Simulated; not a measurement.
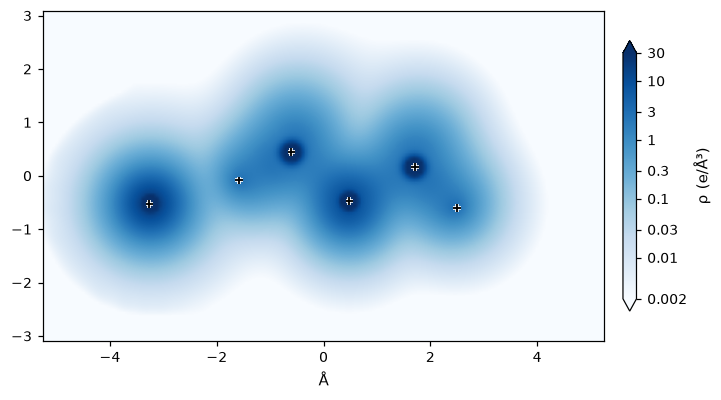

The total electron density on a plane through atoms (crosses mark nuclei in the plane).

Theory: RKS PBE0-D4/def2-TZVPPD.

Candidates:
A. F···C2H6O (SMILES [F-].COC) (charge −1)
B. H2O···GeH4 (SMILES O.[GeH4])
C. N2···H5NSi (SMILES N#N.[SiH3]N)

Which system is this?

Answer. Candidate A: F···C2H6O on the plane of atoms C2, O3 and C4, which holds F, C, O and H. F1···H9 (1.73 Å): the density falls to about 0.29 e/Å³ on the way. C–O (1.38 Å): ρ is about 2.2 e/Å³ halfway, with its minimum of 1.9 e/Å³ about 0.5 Å from C.

Timing: 3 timed runs behind this (PBE0-D4/def2-TZVPPD; inputs of 8 to 10 atoms) took 1.4 to 2.5 s of wall time each, on 4 threads of Arm Neoverse V1. The hosts were shared, and the program was a development build.
